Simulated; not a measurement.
**Run report: Ge2H6, molecular dynamics (part 3 of 3)**

Continued. System: Ge2H6. Method: RKS LDA/def2-SVP. It belongs to a series of runs on one base structure; here: dynamics from the start.

Geometry of the input (Å):
```
Ge -0.0015  -0.0028  -0.0010
H  0.5616  -0.2472  1.4166
H  1.1715  0.3627  -0.9372
H  -0.9744  1.1958  0.0567
Ge -1.1290  -1.9561  -0.7984
H  -2.2938  -2.3288  0.1452
H  -1.7034  -1.7087  -2.2110
H  -0.1526  -3.1511  -0.8673
```

## Log, continued
```
md step   244: t =    61.00 fs  T =  1051.8 K  F+E_penalty+E_count = -112945.19618041 eV  E_kin = 0.815707 eV  conserved = -112944.38047391 eV  (24 SCF iters)
md step   245: t =    61.25 fs  T =  1060.7 K  F+E_penalty+E_count = -112945.20309817 eV  E_kin = 0.822613 eV  conserved = -112944.38048517 eV  (24 SCF iters)
md step   246: t =    61.50 fs  T =  1075.5 K  F+E_penalty+E_count = -112945.21463418 eV  E_kin = 0.834132 eV  conserved = -112944.38050235 eV  (24 SCF iters)
md step   247: t =    61.75 fs  T =  1096.0 K  F+E_penalty+E_count = -112945.23052451 eV  E_kin = 0.849999 eV  conserved = -112944.38052526 eV  (24 SCF iters)
md step   248: t =    62.00 fs  T =  1121.6 K  F+E_penalty+E_count = -112945.25041568 eV  E_kin = 0.869862 eV  conserved = -112944.38055386 eV  (24 SCF iters)
md step   249: t =    62.25 fs  T =  1151.8 K  F+E_penalty+E_count = -112945.27386595 eV  E_kin = 0.893278 eV  conserved = -112944.38058776 eV  (24 SCF iters)
md step   250: t =    62.50 fs  T =  1185.9 K  F+E_penalty+E_count = -112945.30034876 eV  E_kin = 0.919721 eV  conserved = -112944.38062815 eV  (24 SCF iters)
md step   251: t =    62.75 fs  T =  1223.1 K  F+E_penalty+E_count = -112945.32924981 eV  E_kin = 0.948576 eV  conserved = -112944.38067361 eV  (24 SCF iters)
md step   252: t =    63.00 fs  T =  1262.5 K  F+E_penalty+E_count = -112945.35987299 eV  E_kin = 0.979148 eV  conserved = -112944.38072457 eV  (24 SCF iters)
md step   253: t =    63.25 fs  T =  1303.1 K  F+E_penalty+E_count = -112945.39143987 eV  E_kin = 1.010659 eV  conserved = -112944.38078127 eV  (24 SCF iters)
md step   254: t =    63.50 fs  T =  1343.9 K  F+E_penalty+E_count = -112945.42309245 eV  E_kin = 1.042249 eV  conserved = -112944.38084372 eV  (24 SCF iters)
md step   255: t =    63.75 fs  T =  1383.5 K  F+E_penalty+E_count = -112945.45389661 eV  E_kin = 1.072986 eV  conserved = -112944.38091108 eV  (24 SCF iters)
md step   256: t =    64.00 fs  T =  1420.7 K  F+E_penalty+E_count = -112945.48285020 eV  E_kin = 1.101867 eV  conserved = -112944.38098288 eV  (24 SCF iters)
md step   257: t =    64.25 fs  T =  1454.2 K  F+E_penalty+E_count = -112945.50889334 eV  E_kin = 1.127835 eV  conserved = -112944.38105859 eV  (24 SCF iters)
md step   258: t =    64.50 fs  T =  1482.5 K  F+E_penalty+E_count = -112945.53092346 eV  E_kin = 1.149787 eV  conserved = -112944.38113654 eV  (23 SCF iters)
md step   259: t =    64.75 fs  T =  1504.2 K  F+E_penalty+E_count = -112945.54781862 eV  E
md step   293: t =    73.25 fs  T =  1056.7 K  F+E_penalty+E_count = -112945.20076162 eV  E_kin = 0.819512 eV  conserved = -112944.38124916 eV  (24 SCF iters)
md step   294: t =    73.50 fs  T =  1009.9 K  F+E_penalty+E_count = -112945.16438719 eV  E_kin = 0.783233 eV  conserved = -112944.38115413 eV  (25 SCF iters)
md step   295: t =    73.75 fs  T =   956.4 K  F+E_penalty+E_count = -112945.12280109 eV  E_kin = 0.741745 eV  conserved = -112944.38105599 eV  (25 SCF iters)
md step   296: t =    74.00 fs  T =   898.0 K  F+E_penalty+E_count = -112945.07743817 eV  E_kin = 0.696477 eV  conserved = -112944.38096071 eV  (25 SCF iters)
md step   297: t =    74.25 fs  T =   836.6 K  F+E_penalty+E_count = -112945.02971629 eV  E_kin = 0.648847 eV  conserved = -112944.38086972 eV  (25 SCF iters)
md step   298: t =    74.50 fs  T =   773.9 K  F+E_penalty+E_count = -112944.98100218 eV  E_kin = 0.600217 eV  conserved = -112944.38078521 eV  (25 SCF iters)
md step   299: t =    74.75 fs  T =   711.6 K  F+E_penalty+E_count = -112944.93257969 eV  E_kin = 0.551872 eV  conserved = -112944.38070787 eV  (25 SCF iters)
these checks for a lower state are left out or cut short: starts, cluster_reference, orbital_swaps, neighbouring_geometries, increment
1050 factors; their error is unknown
mean field -112944.88563053 eV, -4150.6479901288 hartree, gradient 3.7e-5 eV, S^2 0.000000; 0 other end points of the search recorded, 0 dependent functions left out
the calculation of the forces begins
reference -112944.88566571 eV, -4150.6479914215 hartree; 35, 35 occupied and 59, 59 virtual orbitals, 1050 factors
1050 factors; their error is unknown
mean field evaluation 1760: about -112944.8856 eV, gradient 1.5e-3 eV
mean field -112944.88563053 eV, -4150.6479901288 hartree, gradient 3.7e-5 eV, S^2 0.000000; 1 other end points of the search recorded, 0 dependent functions left out
the calculation of the forces begins
reference -112944.88566571 eV, -4150.6479914215 hartree; 35, 35 occupied and 59, 59 virtual orbitals, 1050 factors
md step   300: t =    75.00 fs  T =   651.1 K  F+E_penalty+E_count = -112944.88563053 eV  E_kin = 0.504992 eV  conserved = -112944.38063860 eV  (24 SCF iters)
```

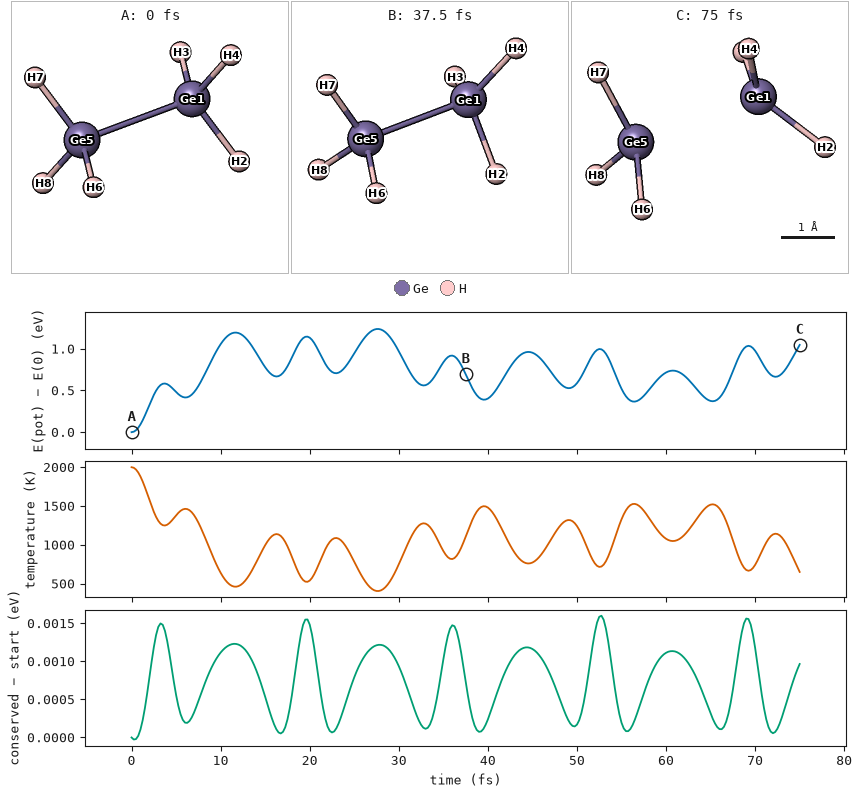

Figure 1. Frames of the molecular dynamics (ball-and-stick, seen at a tilt) above the curves, on which the letters mark them. The trajectory kept here has 301 frames over 75 fs. The temperature starts at 2000 K, ranges from 406 to 2000 K and averages 1121 K over the second half. The potential energy ends 1.047 eV above its first value. The conserved quantity stays within 0.0016 eV. After an unweighted best fit of the last frame on the first, the root-mean-square displacement is 0.40 Å, and H4 has moved furthest (0.66 Å).

```
Total energy: -112944.88566571 eV, -4150.6479914215 hartree
Atom 0 at     0.065407     0.106410     0.053928 Å, force    -0.677511    -1.703189    -0.071406 eV/Å
Atom 1 at     0.439411     0.294464     1.594718 Å, force    -0.392401    -0.091958    -0.900681 eV/Å
Atom 2 at     1.215190     0.408665    -0.907006 Å, force     0.282796    -0.012406     0.004895 eV/Å
Atom 3 at    -1.167254     0.723846    -0.559875 Å, force    -0.401334     1.135590     0.259792 eV/Å
Atom 4 at    -1.188354    -2.062768    -0.846849 Å, force    -0.794505     0.675514     1.006212 eV/Å
Atom 5 at    -2.217936    -2.799777     0.281820 Å, force     0.919837     0.904174    -1.144066 eV/Å
Atom 6 at    -2.086240    -1.558097    -2.181091 Å, force     0.983966    -0.565373     1.290533 eV/Å
Atom 7 at    -0.120707    -3.127817    -1.092161 Å, force     0.079154    -0.342354    -0.445279 eV/Å
Dipole moment:     0.088096     0.096598     0.045248 e Å
```

## Trajectory as extended XYZ (Å, eV, eV/Å), 12 of the 301 frames kept, from step=0 to step=300
```
8
Properties=species:S:1:pos:R:3:forces:R:3 step=0 time_fs=0.0 energy=-112945.93273 temperature=2000.0
Ge   -0.0015   -0.0028   -0.0010    0.0021   0.0041   0.0020
H     0.5616   -0.2472    1.4166   -0.0045   0.0030  -0.0083
H     1.1715    0.3627   -0.9372   -0.0068  -0.0014   0.0042
H    -0.9744    1.1958    0.0567    0.0075  -0.0085   0.0011
Ge   -1.1290   -1.9561   -0.7984   -0.0026  -0.0037  -0.0026
H    -2.2938   -2.3288    0.1452    0.0060   0.0017  -0.0047
H    -1.7034   -1.7087   -2.2110    0.0057  -0.0029   0.0092
H    -0.1526   -3.1511   -0.8673   -0.0073   0.0075  -0.0009
8
Properties=species:S:1:pos:R:3:forces:R:3 step=27 time_fs=6.8 energy=-112945.48322 temperature=1420.7
Ge   -0.0166   -0.0469   -0.0126   -0.0835   2.2040   0.0101
H     0.3857   -0.0348    1.4751    0.2398  -0.5260  -0.0081
H     1.1369    0.4233   -0.9359    0.0506  -0.1677   0.1557
H    -0.9457    1.2403    0.0840    0.1237  -0.4735  -0.2990
Ge   -1.1193   -1.9124   -0.7904    0.4430  -1.5973  -0.2140
H    -2.0085   -2.3262    0.4100   -0.2286  -0.1426  -0.3876
H    -1.5922   -2.1647   -2.2523   -0.4362   0.6091   0.3311
H     0.0225   -2.9865   -0.9189   -0.1088   0.0941   0.4117
8
Properties=species:S:1:pos:R:3:forces:R:3 step=55 time_fs=13.8 energy=-112944.93883 temperature=719.7
Ge   -0.0323   -0.0797   -0.0240    0.7454   2.5770   0.9017
H     0.3071   -0.0461    1.5163    0.0969  -0.5856  -0.5378
H     1.1404    0.4151   -0.8822    0.2848  -0.2226  -0.0143
H    -0.9101    1.1582   -0.0048   -0.5139   0.5223  -0.1608
Ge   -1.1047   -1.8772   -0.7830   -1.2785  -3.3585  -0.0634
H    -1.9354   -2.4082    0.6098    0.5757   0.4118  -1.7322
H    -1.6862   -2.3418   -2.2751    0.1830   0.9323   1.4749
H     0.1579   -2.7940   -0.8147   -0.0935  -0.2767   0.1317
8
Properties=species:S:1:pos:R:3:forces:R:3 step=82 time_fs=20.5 energy=-112944.86200 temperature=620.9
Ge   -0.0439   -0.0945   -0.0312    0.2875   3.8802  -0.3368
H     0.2889   -0.3015    1.4188    0.1628  -0.1908   0.6416
H     1.2357    0.3100   -0.8199   -0.1494  -0.1964   0.1115
H    -1.0073    1.1914   -0.1514    0.5934  -0.4994   0.2455
Ge   -1.0944   -1.8610   -0.7759    2.4636  -1.3048  -0.4349
H    -1.7644   -2.4138    0.3188   -1.8397  -1.1923   2.6129
H    -1.8204   -2.1940   -1.9385   -1.1948  -0.2368  -2.4311
H     0.2326   -2.7075   -0.6628   -0.3235  -0.2597  -0.4087
8
Properties=species:S:1:pos:R:3:forces:R:3 step=109 time_fs=27.2 energy=-112944.70178 temperature=414.4
Ge   -0.0526   -0.0880   -0.0379    1.5614   1.7166   1.6992
H     0.3083   -0.6110    1.4463   -0.3060   0.6244  -0.7632
H     1.3006    0.1286   -0.7294    0.0545   0.0508  -0.1558
H    -0.9329    1.1156   -0.2051   -0.2106   0.8543   0.3413
Ge   -1.0794   -1.8585   -0.7704   -3.4779  -4.1519  -0.5004
H    -2.0010   -2.6237    0.5159    0.9799   1.1079  -1.4859
H    -2.1512   -2.0292   -2.1159    1.5644   0.2574   1.4291
H     0.1881   -2.7526   -0.6708   -0.1658  -0.4596  -0.5643
8
Properties=species:S:1:pos:R:3:forces:R:3 step=136 time_fs=34.0 energy=-112945.26726 temperature=1142.4
Ge   -0.0531   -0.0692   -0.0367    1.0881   1.9851  -0.0532
H     0.2366   -0.7014    1.2907    0.1736   0.2662   1.1537
H     1.3578   -0.0300   -0.6885   -0.2374   0.3224  -0.0696
H    -0.8621    1.2717   -0.1107    0.4008  -0.3757   0.2380
Ge   -1.0809   -1.8788   -0.7677    0.5000  -2.1575  -0.2217
H    -1.9512   -2.4734    0.2756   -0.6745  -0.3258   1.0154
H    -1.9760   -1.7765   -1.8966   -0.9716   0.0507  -1.8260
H     0.0525   -2.9550   -0.9102   -0.2789   0.2346  -0.2365
8
Properties=species:S:1:pos:R:3:forces:R:3 step=164 time_fs=41.0 energy=-112945.41183 temperature=1329.1
Ge   -0.0459   -0.0390   -0.0328    1.2982   0.0719   1.6552
H     0.2016   -0.6115    1.4467    0.0542   0.6233  -0.4960
H     1.3451   -0.0565   -0.6838    0.1369   0.3278  -0.0760
H    -0.6763    1.3523    0.0761   -0.1576  -0.0392  -0.1800
Ge   -1.0841   -1.9142   -0.7696   -2.7212  -0.8546  -1.5251
H    -2.1474   -2.3977    0.3577    0.7194   0.2019  -0.7982
H    -1.9622   -1.4874   -2.1253    0.6205  -0.5409   1.1506
H    -0.1935   -3.0906   -1.2544    0.0496   0.2097   0.2694
8
Properties=species:S:1:pos:R:3:forces:R:3 step=191 time_fs=47.8 energy=-112945.30436 temperature=1190.6
Ge   -0.0310   -0.0083   -0.0208    1.3129  -0.1938   1.1661
H     0.2119   -0.3113    1.5010    0.2243  -0.0927  -0.2216
H     1.3610    0.0570   -0.7047   -0.0688   0.1289   0.0612
H    -0.5558    1.4132    0.1858   -0.5401   0.0943  -0.5704
Ge   -1.0982   -1.9527   -0.7804   -2.4563   0.3931  -0.7861
H    -2.2331   -2.3588    0.3495    0.9798   0.1432  -1.0570
H    -1.8556   -1.3862   -2.1161    0.1295  -0.4107   0.9287
H    -0.4102   -3.1341   -1.4850    0.4187  -0.0622   0.4790
8
Properties=species:S:1:pos:R:3:forces:R:3 step=218 time_fs=54.5 energy=-112945.29062 temperature=1172.7
Ge   -0.0087    0.0214   -0.0022    0.5332   0.5299   0.3710
H     0.3180   -0.0287    1.4962    0.1832  -0.3741   0.3005
H     1.3579    0.2271   -0.7099   -0.0886  -0.0608  -0.0426
H    -0.6494    1.4846    0.0630   -0.2101  -0.8428  -0.5599
Ge   -1.1221   -1.9898   -0.7963    1.7263   0.8478  -0.7844
H    -2.1462   -2.3413    0.1374   -1.5449  -0.7852   1.5729
H    -1.7965   -1.3519   -1.9312   -0.9835   0.5978  -1.3135
H    -0.4570   -3.1861   -1.5114    0.3844   0.0875   0.4560
8
Properties=species:S:1:pos:R:3:forces:R:3 step=245 time_fs=61.2 energy=-112945.20310 temperature=1060.7
Ge    0.0174    0.0533    0.0193    0.3549  -0.6428   0.6005
H     0.4764    0.1022    1.5538   -0.4143  -0.1573  -0.7024
H     1.3264    0.3725   -0.7365    0.0597  -0.2131  -0.1807
H    -0.8623    1.2742   -0.2828   -0.3146   0.0090   0.0508
Ge   -1.1421   -2.0213   -0.8157   -2.3794   1.5967   0.2293
H    -2.3962   -2.5347    0.2953    1.6312   0.5633  -1.3238
H    -2.0151   -1.2106   -2.0812    0.9714  -1.1705   1.2933
H    -0.3429   -3.2185   -1.3580    0.0911   0.0147   0.0331
8
Properties=species:S:1:pos:R:3:forces:R:3 step=273 time_fs=68.2 energy=-112945.01297 temperature=815.6
Ge    0.0452    0.0831    0.0426   -1.3852  -0.8431  -2.5530
H     0.5021    0.1752    1.4495   -0.0673   0.1828   1.1065
H     1.2954    0.4308   -0.8279   -0.2003  -0.1921   0.0579
H    -1.1419    0.9844   -0.5918    0.7921  -0.0946   0.8966
Ge   -1.1728   -2.0451   -0.8343    4.3431   0.6663   0.9916
H    -2.1259   -2.5694    0.0580   -1.9357  -1.0601   2.1794
H    -1.9406   -1.4595   -1.8613   -1.3111   1.0278  -2.4655
H    -0.1954   -3.2151   -1.1737   -0.2357   0.3130  -0.2135
8
Properties=species:S:1:pos:R:3:forces:R:3 step=300 time_fs=75.0 energy=-112944.88563 temperature=651.1
Ge    0.0654    0.1064    0.0539   -0.6775  -1.7032  -0.0714
H     0.4394    0.2945    1.5947   -0.3924  -0.0920  -0.9007
H     1.2152    0.4087   -0.9070    0.2828  -0.0124   0.0049
H    -1.1673    0.7238   -0.5599   -0.4013   1.1356   0.2598
Ge   -1.1884   -2.0628   -0.8468   -0.7945   0.6755   1.0062
H    -2.2179   -2.7998    0.2818    0.9198   0.9042  -1.1441
H    -2.0862   -1.5581   -2.1811    0.9840  -0.5654   1.2905
H    -0.1207   -3.1278   -1.0922    0.0792  -0.3424  -0.4453
```

## Summary

- outcome: finished
- mean temperature over the second half: 1121 K
- trajectory: 300 steps, 75 fs
- ensemble: nve
- temperature in the input: 2000.0 K
- time step: 0.25 fs
- potential energy (last step): −112944.8857 eV
- mean-field energy (last step): −112944.8857 eV
- largest force (length of the vector) (last step): 1.834 eV/Å
- wall time: 3.4 min (CPU time 6.5 min)
- peak memory: 0.15 GiB

So short a trajectory is not equilibrated.

Hardware: 2 threads of AMD EPYC 7R43 (Zen 3). The host was shared, and the program was a development build.
